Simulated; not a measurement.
# States layer by layer in F/Fe(110)

The density of states of F/Fe(110), projected onto the atoms of each layer (PBE, 7 × 7 k-points in the plane). Symbols along the top name the layers, the dashed line is the Fermi level. The brightest or darkest 1 % of values share one colour.

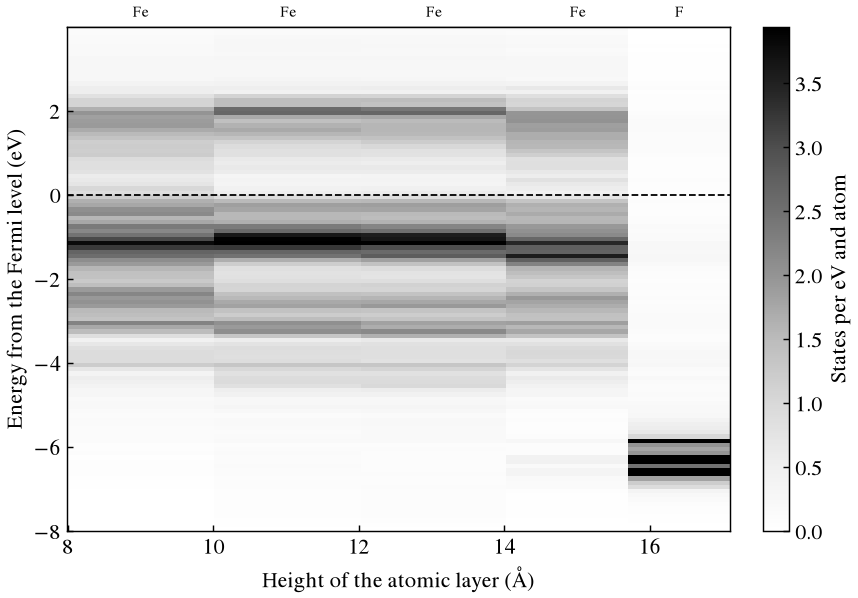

The filled F states in this window gather around −6.2 eV: 80 % of them lie within 0.75 eV of it. Within 1 eV of the Fermi level the Fe layer at 9.0 Å has the most states, 1.38 per eV and atom, and the F layer at 16.4 Å (one atom a cell, where full layers have four) the fewest, 0.10. There is one F atom to 23.3 Å² of surface. F sits on the upper face alone. The lower face is bare.

Values given without a source come from calculations.

Run time: 15 min on 4 threads of Arm Neoverse V2, shared host (relaxation of atoms and DOS, PBE, spin-polarised, Fe16F, 17 atoms, k-mesh 7×7×1, cutoff 420 eV).
